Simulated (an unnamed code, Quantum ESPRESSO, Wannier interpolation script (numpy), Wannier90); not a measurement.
# 2H NiF2 monolayer: intrinsic Hall effects

Wanted: a Wannier model of 2H NiF2 monolayer with spin–orbit coupling, checked against the run, and its Hall response.

Main program and level: unnamed code; PBE, plane waves, spinors with spin–orbit coupling; Wannier interpolation.

## Step 1: The structure

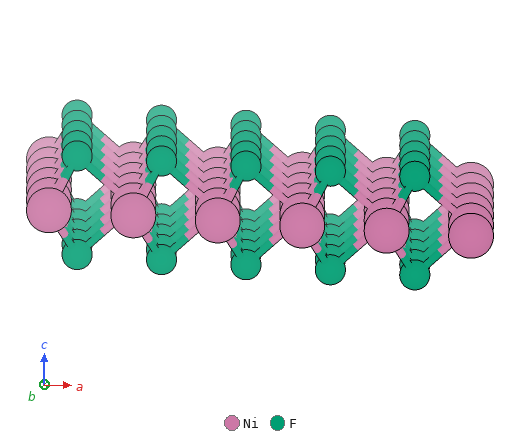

The cell as given, nearly edge on (nickel pink, fluorine teal). 5×5×1 cells are drawn. Bonds to atoms that aren't drawn are left out. Some periodic images of atoms are drawn too.

The cell holds 3 atoms: 1 Ni and 2 F. Cell: a = 2.306 Å, b = 2.306 Å, c = 15.340 Å, α = 90.0°, β = 90.0°, γ = 120.0°. own sheet built from covalent radii, 13 A of vacuum; start for a relaxation. Vacuum lies along c.

 

## Step 2: Coarse relaxation

The built sheet is only a guess, so atoms and in-plane cell are relaxed first, cheaply: no spin–orbit coupling and a coarse mesh. The height of the cell is held.

The input, input.yaml:

```yaml
crystal:
  lattice:
    - [2.30594, 0.0, 0.0]
    - [-1.15297, 1.997003, 0.0]
    - [0.0, 0.0, 15.34]
  atoms:
    - { symbol: Ni, position: [0.0, 0.0, 0.5], spin: 2.0 }
    - { symbol: F, position: [0.33333333, 0.66666667, 0.57641072] }
    - { symbol: F, position: [0.33333333, 0.66666667, 0.42358928] }
magnetization:
  spin_polarized: true
kpoints:
  mp_grid: { grid: [8, 8, 1] }
scf:
  occupations: { method: fermi_dirac, width: 0.05 }
  max_iter: 100
  lower_state_search: "off"
hamiltonian:
  xc: pbe
  pseudopotentials: { kind: paw, paw: { folder: soft_1 } }
relax:
  adjacent_minimum: "off"
  f_tol: 0.05
  max_steps: 40
  cell: { fix: [c, alpha, beta] }
```

Run with:

```bash
> dft run input.yaml --threads 4 --pin off --max-ram 10240MiB --backend cpu --events-out ev --progress --plain --runs-dir out
```

Numbers of over 12 decimals in the logs are rounded to 6 here.

What it wrote:

```text
Engine: dft, aarch64-unknown-linux-gnu
Pseudopotentials: kind: paw
Pseudopotential: Ni, paw, valence charge 18, recommended cutoff 420 eV (normal), soft_1/Ni.paw
Pseudopotential: F, paw, valence charge 7, recommended cutoff 420 eV (normal), soft_1/F.paw
Functional definition: PBE
  parameter kappa = 0.804
  parameter beta = 0.066725
[...]
cell:  # Å, volume = 112.0002 Å³
    - [2.903564, 0, 0.0]
    - [-1.451782, 2.514560, 0.0]
    - [0.0, 0.0, 15.34]
  atoms:
    - { symbol: Ni, position: [3.7007434429898756e-17, 3.2895496857430804e-17, 0.5] }
    - { symbol: F, position: [0.333333, 0.666667, 0.579492] }
    - { symbol: F, position: [0.333333, 0.666667, 0.420508] }
[key lines of the parts left out:]
SCF converged after 10 iterations
Magnetization: 2.0000 μB (17.0000 up, 15.0000 down)
Free energy (F): -7454.669976 eV
Fermi energy:    -3.150975 eV
P = ⅓ Tr σ = 0.0080 GPa (0.080 kbar)
```

Elapsed: 16 s, on 4 threads of Arm Neoverse V2, shared host; peak memory 0.4 GiB.

Step by step:

| step | energy less that of the first step (eV) | largest force component (eV/Å) | pressure (GPa) | volume (Å³) |
| --- | --- | --- | --- | --- |
| 1 | 0.0000 | 7.9590 | 50.30 | 70.64 |
| 2 | -2.4009 | 4.2256 | 27.48 | 77.69 |
| 3 | -3.7082 | 1.5812 | 11.93 | 85.08 |
| 4 | -4.1499 | 0.3549 | 2.36 | 92.75 |
| 5 | -4.1769 | 0.0583 | -0.48 | 95.44 |
| 6 | -4.1772 | 0.0210 | -0.53 | 95.37 |
| 7* | -4.5228 | 0.0494 | 4.28 | 95.37 |
| 8 | -4.7343 | 0.0374 | 1.64 | 103.76 |
| 9 | -4.7676 | 0.0695 | 0.04 | 110.25 |
| 10 | -4.7688 | 0.0015 | -0.02 | 109.95 |
| 11* | -4.8126 | 0.0083 | 0.43 | 109.95 |
| 12 | -4.8148 | 0.0046 | 0.13 | 111.44 |
| 13 | -4.8146 | 0.0047 | 0.00 | 112.00 |
| 14* | -4.8166 | 0.0044 | 0.01 | 112.00 |

Relaxation steps marked * repeat the geometry before them on a plane-wave basis chosen anew for their cell, so energy and pressure can jump there.

The run keeps the 12 symmetry operations that it works with, so distortions that break them were not tested.

| cell as run | before | after | change |
| --- | --- | --- | --- |
| a (Å) | 2.306 | 2.904 | +25.9 % |
| b (Å) | 2.306 | 2.904 | +25.9 % |

The atoms that moved most (Å, along periodic axes as changes of fractional coordinates times the final cell, across vacuum about the mean position):

| atom | dx | dy | dz | length |
| --- | --- | --- | --- | --- |
| F3 | 0.000 | 0.000 | -0.047 | 0.047 |
| F2 | 0.000 | 0.000 | 0.047 | 0.047 |

The relaxed structure:

```xyz
3
Lattice="2.9036 0.0000 0.0000 -1.4518 2.5146 0.0000 0.0000 0.0000 15.3400" Properties=species:S:1:pos:R:3
Ni    0.0000    0.0000    7.6700
F     0.0000    1.6764    8.8894
F     0.0000    1.6764    6.4506
```

## Step 3: Relaxation

A finer mesh and a tighter force limit carry the relaxation on; a new start also renews the basis for the changed cell.

input.yaml, the sections that differ from step 2:

```yaml
crystal:
  lattice:
    - [2.9035641183, 0.0, 0.0]
    - [-1.4517820591, 2.514560288, 0.0]
    - [0.0, 0.0, 15.34]
  atoms:
    - { symbol: Ni, position: [0.0, 0.0, 0.5], spin: 2.0 }
    - { symbol: F, position: [0.3333333333, 0.6666666667, 0.5794917028] }
    - { symbol: F, position: [0.3333333333, 0.6666666667, 0.4205082972] }
kpoints:
  mp_grid: { grid: [9, 9, 1] }
relax:
  adjacent_minimum: "off"
  f_tol: 0.01
  max_steps: 60
  cell: { fix: [c, alpha, beta] }
# magnetization, scf, hamiltonian: as in step 2
```

What it wrote:

```text
[...]
Crystal: 3 atoms, lattice volume = 112.000 Å³
Basis set: ecut = 420 eV, 2163 PW (Γ), exchange–correlation on 40×40×216 points (8 copies of the dense FFT grid, shifted against one another)
Bands: 21, of which v1, the nominal top of the filled ones, is band 16 counted from 1 (15 counted from 0)
Symmetry: 12 space group operations
[...]
--- Relaxed structure (1 steps of the walk, 1 accepted, 1 SCFs on fresh bases) ---
[...]
cell:  # Å, volume = 112.0002 Å³
    - [2.903564, -2.886749076277029e-11, 0.0]
    - [-1.451782, 2.514560, 0.0]
    - [0.0, 0.0, 15.34]
  atoms:
    - { symbol: Ni, position: [0.0, -2.878355989888598e-17, 0.5] }
    - { symbol: F, position: [0.333333, 0.666667, 0.5794917028] }
    - { symbol: F, position: [0.333333, 0.666667, 0.4205082972] }
[key lines of the parts left out:]
SCF converged after 6 iterations
Magnetization: 2.0000 μB (17.0000 up, 15.0000 down)
Free energy (F): -7454.670092 eV
Fermi energy:    -3.151079 eV
P = ⅓ Tr σ = 0.0084 GPa (0.084 kbar)
```

It took 3.2 s on 4 threads; peak memory 0.41 GiB; 12 s of CPU time.

Little changed from the start: no atom moved by 0.005 Å and no cell edge by 0.1 %.

The relaxations use PAW potentials, the runs below norm-conserving ones.

## Step 4: The state with spin–orbit coupling

Anomalous and spin Hall currents need spin–orbit coupling here, so the states are spinors from the start. The run fixes the density and the energy scale for the windows of the Wannier step. With the coupling on, the direction of the moments lowers the symmetry and decides which components may be finite. A path through the zone is solved too, as a test for the model.

Starting order: parallel moments, majority spin along (0.00, 0.00, 1.00).

The input, input.yaml:

```yaml
crystal:
  lattice:
    - [2.9035641183, 0.0, 0.0]
    - [-1.4517820591, 2.514560288, 0.0]
    - [0.0, 0.0, 15.34]
  atoms:
    - { symbol: Ni, position: [0.0, 0.0, 0.5], spin: 2.0, spin_axis: [0.0, 0.0, 1.0] }
    - { symbol: F, position: [0.3333333333, 0.6666666667, 0.5794917028] }
    - { symbol: F, position: [0.3333333333, 0.6666666667, 0.4205082972] }
kpoints:
  mp_grid: { grid: [8, 8, 1] }
  band_path:
    path:
      - [0.0, 0.0, 0.0]
      - [0.5, 0.0, 0.0]
      - [0.3333333333, 0.3333333333, 0.0]
      - [0.0, 0.0, 0.0]
    npoints: 15
scf:
  occupations: { method: fermi_dirac, width: 0.05 }
  n_extra_bands: 6
  max_iter: 120
  lower_state_search: "off"
hamiltonian:
  xc: pbe
  pseudopotentials: { kind: nc_fr }
magnetization:
  noncollinear: true
  spin_orbit: true
basis:
  ecutwfc: 1070.0
output:
  write_bands: true
  eigenvalues: true
checkpoint:
  write: ck
```

What it wrote:

```text
Warning: basis.ecutwfc = 1070 eV is below the records' recommended 1333.357926 eV, and the density's cutoff is lower with it unless basis.ecutrho_ratio is high enough to keep the records' density cutoff: compare with a run at a higher cutoff
[...]
Crystal: 3 atoms, lattice volume = 112.000 Å³
Basis set: ecut = 1070 eV, 8943 PW (Γ)
Bands: 38, of which v1, the nominal top of the filled ones, is band 32 counted from 1 (31 counted from 0)
Symmetry: 6 space group operations + 6 with time reversal
[...]
k-points: 15 of 64 (time reversal used)
Projection manifold: j_resolved (fully-relativistic pseudo-atomic orbitals)
[...]
Starting moments: Σ|m| = 2 μB on 1 of 3 sites
[...]
SCF iter   1: F=—  HF=-5906.440649 eV  |F-HF|=—  |Δ(HF+E_count)|=         —  Δρ=7.58e-2  dr2=3.40e0  dr2_m=1.41e0  ethr=3.10e-3  |M|=1.99e0 ∫|m|=2.00e0 μB  |m|>n=1.7e-1 m-floor=1.7e-1 τ_xc=0.0e0 mc-row=1.7e-1  β_m=1.00  ⟨swp⟩=13.1  Hψ=3705  notcnv=0
[...]
SCF iter   7: F=—  HF=-5905.982129 eV  |F-HF|=—  |Δ(HF+E_count)|=   2.34e-3  Δρ=6.58e-3  dr2=4.34e-4  dr2_m=1.21e-2  ethr=1.54e-6  |M|=1.99e0 ∫|m|=2.05e0 μB  |m|>n=1.9e-1 m-floor=3.8e-1 τ_xc=3.3e-2 mc-row=3.8e-1 uncertified=16786  β_m=0.30  ⟨swp⟩=2.7  Hψ=1144  notcnv=0
[...]
spin-set hold released at iteration 7 (site moments contracting): the magnetisation degrees of freedom join the quasi-Newton model from the next iteration; the mixer history was flushed
SCF iter   8: F=—  HF=-5905.983575 eV  |F-HF|=—  |Δ(HF+E_count)|=   1.45e-3  Δρ=5.25e-3  dr2=4.00e-4  dr2_m=7.74e-3  ethr=1.36e-6  |M|=1.99e0 ∫|m|=2.05e0 μB  |m|>n=3.6e-1 m-floor=3.6e-1 τ_xc=3.5e-2 mc-row=3.6e-1 uncertified=17782  β_m=0.53  ⟨swp⟩=2.0  Hψ=1029  notcnv=0
[...]
SCF iter  15: F=-5905.986200 eV  HF=-5905.986200 eV  |F-HF|=3.16e-9  |Δ(HF+E_count)|=   1.51e-9  Δρ=3.18e-6  dr2=4.85e-9  dr2_m=2.27e-9  ethr=1.07e-10  |M|=1.99e0 ∫|m|=2.05e0 μB  |m|>n=0.0e0 m-floor=0.0e0 τ_xc=5.0e-2 mc-row=0.0e0 uncertified=2754  ⟨swp⟩=1.3  Hψ=1812  notcnv=0
SCF 1 converged in 15 iterations: F = -5905.986200 eV  dr2 = 4.85e-9
NSCF: frozen V_eff on 46 k-points
SCF converged after 15 iterations
Magnetization: |M| = 1.9851 μB,  M = (-0.0000, -0.0000, +1.9851) μB
Absolute magnetization: 2.0518 μB (∫|m|)
  site 0: m = (-0.0000, +0.0000, +1.6145) μB, |m| = 1.6145 μB  (R = 0.86 Å)
  site 1: m = (-0.0000, -0.0000, +0.1636) μB, |m| = 0.1636 μB  (R = 0.86 Å)
  site 2: m = (+0.0000, -0.0000, +0.1636) μB, |m| = 0.1636 μB  (R = 0.86 Å)
Free energy (F): -5905.986200 eV
[...]
Internal energy: -5905.964607 eV  (E = F + TS)
E sigma→0 (E₀):  -5905.975403 eV
Entropy (-TS):   -0.021593 eV (-7.198 meV/atom)
Fermi energy:    -3.121584 eV
[...]
--- Band table (eV; the first three rows and the last of 15) ---
  k-point 0: bands = [... 28 lower, -4.5150, -4.3843, -3.4533, -3.3153, -3.0703, -2.9768, -0.7489, -0.5196, ... 2 higher]
  k-point 1: bands = [... 28 lower, -4.5572, -4.4242, -3.4770, -3.3368, -3.0829, -2.9200, -0.1654, 0.0790, ... 2 higher]
  k-point 2: bands = [... 28 lower, -4.6538, -4.5131, -3.5367, -3.3759, -3.0428, -2.7323, 1.1758, 1.4465, ... 2 higher]
  k-point 14: bands = [... 28 lower, -4.6301, -4.2562, -4.1286, -3.1930, -2.8265, -2.4471, 4.5968, 4.7833, ... 2 higher]
```

Run time: 45 s. Hardware: 4 threads; peak memory 1.5 GiB; 3 min of CPU time.

In the SCF lines HF is the Harris–Foulkes energy and dr2 the Hartree energy of the density residual, in eV; the loop may stop once dr2 is under the threshold and the program's other checks hold. Hψ counts applications of the Hamiltonian.

Read from the output:

* Fermi energy: -3.122 eV
* magnetization: 1.985 μB

Spin moment about the atom, smooth weight 0.5 Å wide by atom:

| atom | x (μB) | y (μB) | z (μB) | size |
| --- | --- | --- | --- | --- |
| Ni1 | 0.00 | 0.00 | 1.61 | 1.61 |
| F2 | 0.00 | 0.00 | 0.28 | 0.28 |
| F3 | 0.00 | 0.00 | 0.28 | 0.28 |

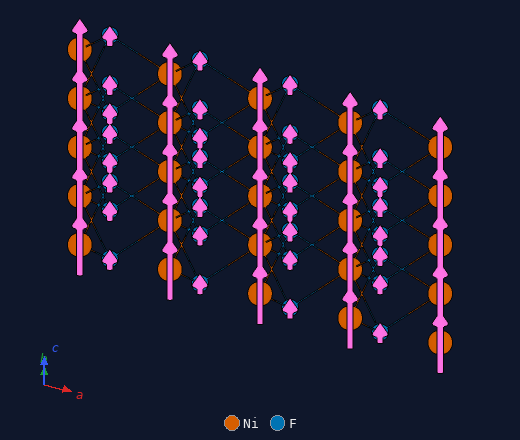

Spin moment about the atom, smooth weight 0.5 Å wide as arrows, the longest 1.61 μB. Each arrow also spans its atom, so small moments look longer than they are. Bonds to atoms that aren't drawn are left out. 4×4×1 cells are drawn. Some periodic images of atoms are drawn too.

The run ends ferromagnetic, in the typed pattern.

The cutoff lies under the one recommended for these potentials, to save time; total energies need not be converged at it.

## Step 5: Topological invariants

The run restarts from the converged density, follows the filled states over planes of the zone, and reads parities where the symmetry of the state allows it.

input.yaml, the sections that differ from step 4:

```yaml
kpoints:
  mp_grid: { grid: [8, 8, 1] }
checkpoint:
  read: ck
output:
  topological_invariants: true
# crystal, scf, hamiltonian, magnetization, basis: as in step 4
```

What it wrote:

```text
[...]
Crystal: 3 atoms, lattice volume = 112.000 Å³
Basis set: ecut = 1070 eV, 8943 PW (Γ)
Bands: 38, of which v1, the nominal top of the filled ones, is band 32 counted from 1 (31 counted from 0)
Symmetry: 6 space group operations + 6 with time reversal
[...]
k-points: 15 of 64 (time reversal used)
[...]
smallest direct gap kept (no minimum is searched for): 0.0761 eV, known to 6.4e-3 eV, at k = (0.3346, 0.3346, 0.0000) in reciprocal vectors
  plane       C
  k3 = 0      –   in a cell that reaches it, or an image of one, bands 32 and 33 are not found separated: smallest gap kept 0.0761 eV, known to 6.4e-3 eV, at k = (0.3346, 0.3346, 0.0000) in reciprocal vectors
[key lines of the parts left out:]
Converged-ψ floor refinement (derivative, response, wavefunction or occupation consumer): ⟨swp⟩=7.8  Hψ=1972  notcnv=0
SCF converged after 3 iterations
Magnetization: |M| = 1.9851 μB,  M = (-0.0000, -0.0000, +1.9851) μB
Free energy (F): -5905.986200 eV
Fermi energy:    -3.121699 eV
```

Run time: 51 s. Hardware: 4 threads; peak memory 1.9 GiB; 3.3 min of CPU time.

Planes of the zone:

| normal | place | result |
| --- | --- | --- |
| b3 | centre | bands touch or are unresolved |

The lowest 32 bands and the next ones touch, or come too close for this mesh to tell, so no index of the whole zone is read.

## Step 6: Wannier functions

The dense sums are done on a tight-binding model made from this coarse mesh. The frozen window covers the Fermi energy, where the model has to be best; the outer window reaches high to give the trial orbitals states to project on.

Trial orbitals: Ni 4s, Ni 3d, F 2s and F 2p (28 spinor functions). The windows are counted from the Fermi energy of the run before: outer to 13.1 eV above it, frozen to 2.2 eV.

input.yaml: that of step 5 with these lines changed.

```diff
@@ -26,3 +26,12 @@
   read: ck
+  post_process_only: true
 output:
-  topological_invariants: true
+  wannier:
+    kmesh: [5, 5, 1]
+    projections:
+      - { species: Ni, l: s, shell: 4 }
+      - { species: Ni, l: d, shell: 3 }
+      - { species: F, l: s, shell: 2 }
+      - { species: F, l: p, shell: 2 }
+    seedname: w
+    disentanglement: { window: [-26.82, 9.99], frozen_window: [-26.82, -0.87] }
```

What it wrote:

```text
[...]
Crystal: 3 atoms, lattice volume = 112.000 Å³
Basis set: ecut = 1070 eV, 8943 PW (Γ)
Bands: 38, of which v1, the nominal top of the filled ones, is band 32 counted from 1 (31 counted from 0)
Symmetry: 6 space group operations + 6 with time reversal
[...]
k-points: 15 of 64 (time reversal used)
Projection manifold: j_resolved (fully-relativistic pseudo-atomic orbitals)
[...]
SCF 1: post-processed at a frozen density
[...]
WARN: eigensolver did not converge (k=0): 2 band(s) unlocked after 20 sweeps at ethr=3.07e-12 eV (storage-precision floor; scheduled 1.00e-12 eV) (lowest unlocked band 36, counted from 0; max residual 4.32e-4 eV among the unlocked bands, 4.32e-4 eV over every band; other slots of this pass that fall short are told together in one closing line; warning suppressed until the next SCF loop or pass starts)
WARN: eigensolver did not converge in 7 slots of this pass, the one above among them; of largest residual over every band (k=7): 2 band(s) unlocked (lowest unlocked band 36, counted from 0; max residual 3.20e-2 eV among the unlocked bands, 3.20e-2 eV over every band); of lowest unlocked band (k=0): band 36
the Wannier pass solved 9 of the 25 points of its mesh, and has the states at the others by symmetry: states obtained by the crystal's operations at points that were solved too leave a residual of 6.35e-13 eV (read by the count's bands and the next), within 1.11e-5 eV
[...]
post-processed at a frozen density (a non-self-consistent diagonalisation pass)
Frozen density: held to its close (this run's Kohn–Sham map moves it by 0.992 times the closing residual that it is held to, a close tighter than 2.5e-8 e/Å³ being held as that figure; up to 4 times is held)
Magnetization: |M| = 1.9851 μB,  M = (+0.0000, -0.0000, +1.9851) μB
Absolute magnetization: 2.0518 μB (∫|m|)
  site 0: m = (+0.0000, -0.0000, +1.6145) μB, |m| = 1.6145 μB  (R = 0.86 Å)
  site 1: m = (-0.0000, +0.0000, +0.1636) μB, |m| = 0.1636 μB  (R = 0.86 Å)
  site 2: m = (+0.0000, -0.0000, +0.1636) μB, |m| = 0.1636 μB  (R = 0.86 Å)
Free energy (F): -5905.986200 eV
[...]
Internal energy: -5905.964607 eV  (E = F + TS)
E sigma→0 (E₀):  -5905.975403 eV
Entropy (-TS):   -0.021593 eV (-7.198 meV/atom)
Fermi energy:    -3.121584 eV
[...]
--- Band table (eV; the first three rows and the last of 15) ---
  k-point 0: bands = [... 28 lower, -4.5150, -4.3843, -3.4533, -3.3153, -3.0703, -2.9768, -0.7489, -0.5196, ... 2 higher]
  k-point 1: bands = [... 28 lower, -4.5572, -4.4242, -3.4770, -3.3368, -3.0829, -2.9200, -0.1654, 0.0790, ... 2 higher]
  k-point 2: bands = [... 28 lower, -4.6538, -4.5131, -3.5367, -3.3759, -3.0428, -2.7323, 1.1758, 1.4465, ... 2 higher]
  k-point 14: bands = [... 28 lower, -4.6301, -4.2562, -4.1286, -3.1930, -2.8265, -2.4471, 4.5968, 4.7833, ... 2 higher]
```

Wall time 44 s (4 threads); peak memory 1.3 GiB; 2.8 min of CPU time.

The run warns that some states missed the solver's threshold; the test on the path below shows whether that reached the model.

The run wrote the overlaps, projections and energies for the next step.

(Part 1 of 2 ends here.)

[Logs and program files are shortened in this print: banners, set-up blocks, solver, clock and traceback lines can be left out without a mark of their own.]

[Logs are printed without paths, hosts, clocks, repeated set-up lines and the standing remarks that a program may print on its own settings, such as how far it seeks lower states.]

[Hosts, paths, dates, database ids (printed as entryN), source tags and the programs' standing remarks are cut or masked in the printed files.]

[Where a cell is said to come from a database of computed structures, the database is the Materials Project.]

[Lattice constants of own cells that a recipe calls measured were typed without a cited source.]

[This study's Quantum ESPRESSO runs used version 7.5.]
